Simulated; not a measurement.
# BGaH₂O (SMILES O=[B][GaH2]): what the fields show

```xyz
5

B    -0.1508    1.7435    1.4843
Ga    1.6971    0.7907    1.5512
O    -1.2210    2.2952    1.4455
H     2.9787    1.6068    1.1848
H     1.7530   -0.7152    1.9660
```

Geometry: PBE0-D3(BJ)/def2-SVP.

All numbers below come from isolated molecule in a Gaussian basis; Kohn-Sham density functional theory, functional PBE0.

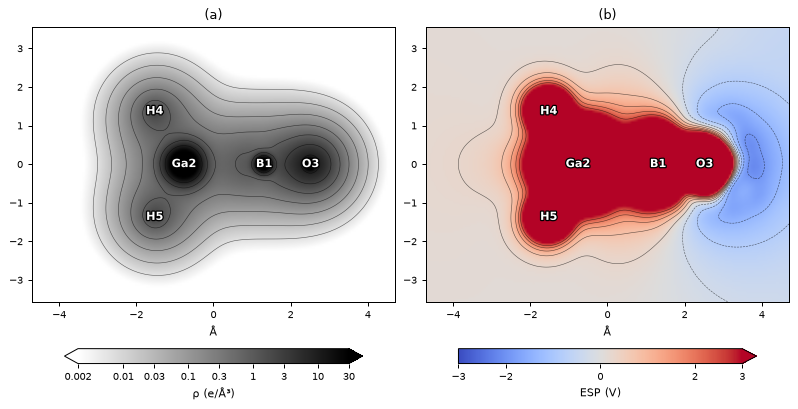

Figure 1. (a) electron density; (b) molecular electrostatic potential on the molecular plane.

Q: Read the bonding off the picture.

A:
- The section cuts through B, Ga, O and H sites.
- B–O (1.20 Å): ρ is about 3.1 e/Å³ halfway.
- Ga–B (2.08 Å): the density is about 0.65 e/Å³ at the midpoint.
- Ga–H (1.56 Å): ρ at the midpoint is about 1 e/Å³.
- In this plane, outside the dense part of the molecule, the potential is most negative (−2.1 V) near O3.

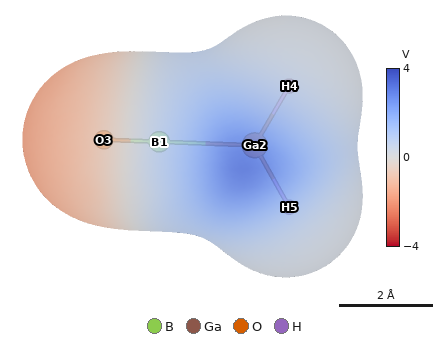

Figure 2. The molecular electrostatic potential painted on the density surface at 0.001 e/bohr³, seen at a tilt; red is negative and blue positive.

Q: Where is the surface potential most negative and most positive?

A: The most negative region (about −1.6 V) lies over O3, the most positive (about +3.1 V) over Ga2. O3 is a likely acceptor of a hydrogen bond.

Q: How polar is the molecule by this calculation?

A: Its dipole moment is 3.33 D.

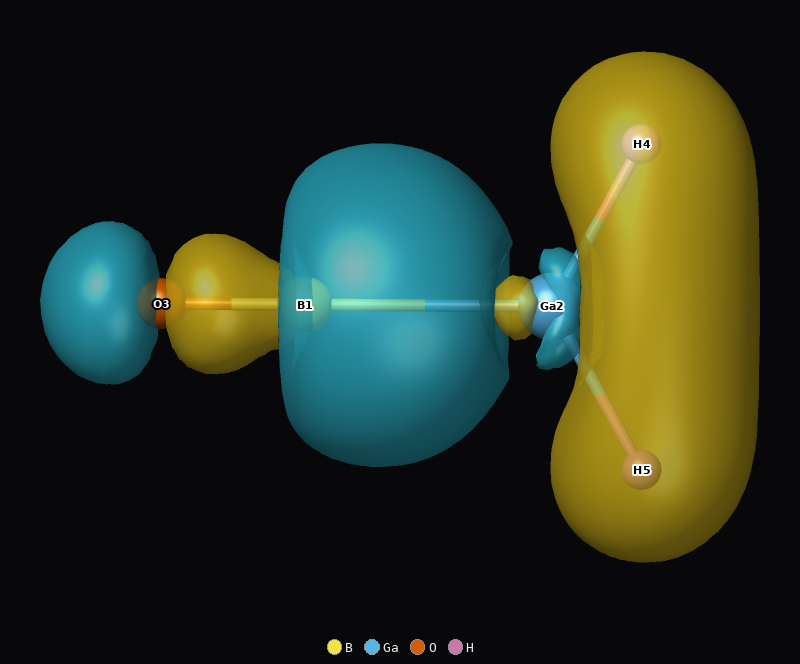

Figure 3. The HOMO−1 at ±0.1 Å⁻³ᐟ² (yellow and cyan are the two phases), seen across its widest extent.

Q: Describe this orbital and give its energy.

A: It lies mainly on B1 (about 35 %), Ga2 (about 35 %), H4 (about 10 %), H5 (about 10 %) and O3 (about 10 %); it is symmetric in the molecular plane (an in-plane orbital: σ, lone-pair or in-plane π type). Its energy is −9.46 eV.

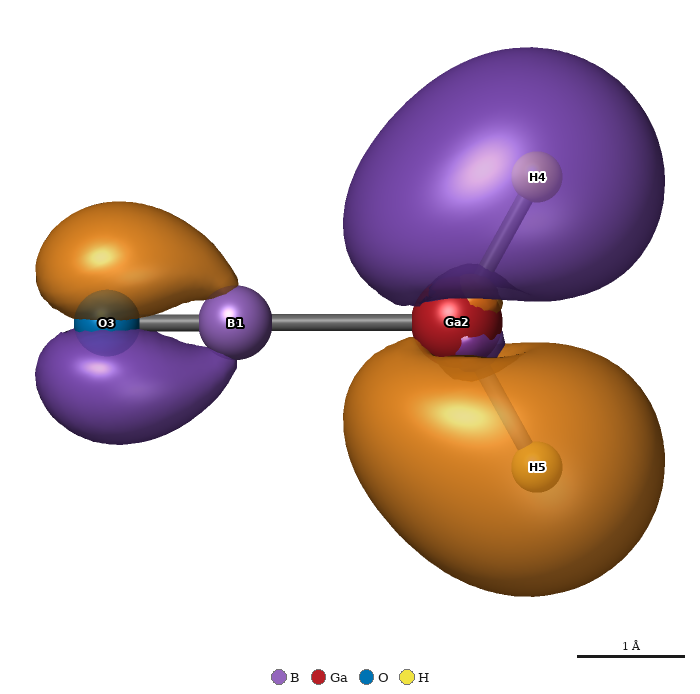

Figure 4. The HOMO at ±0.08 Å⁻³ᐟ² (orange and purple are the two phases), seen across its widest extent.

Q: Describe this orbital and give its energy.

A: By Hirshfeld shares it lies mainly on Ga2 (about 35 %), H4 (about 25 %), H5 (about 25 %) and O3 (about 10 %); it is symmetric in the molecular plane (an in-plane orbital: σ, lone-pair or in-plane π type). Its energy is −9.28 eV.

The run behind this (5 atoms in its input) took 2.7 s on one thread of Intel Xeon 6975P-C (Granite Rapids). Launch command: `dft run input.yaml --threads 1 --pin off --max-ram 2610MiB --events-out events.jsonl --progress --plain --runs-dir runs`. The host was shared, and the program was a development build.
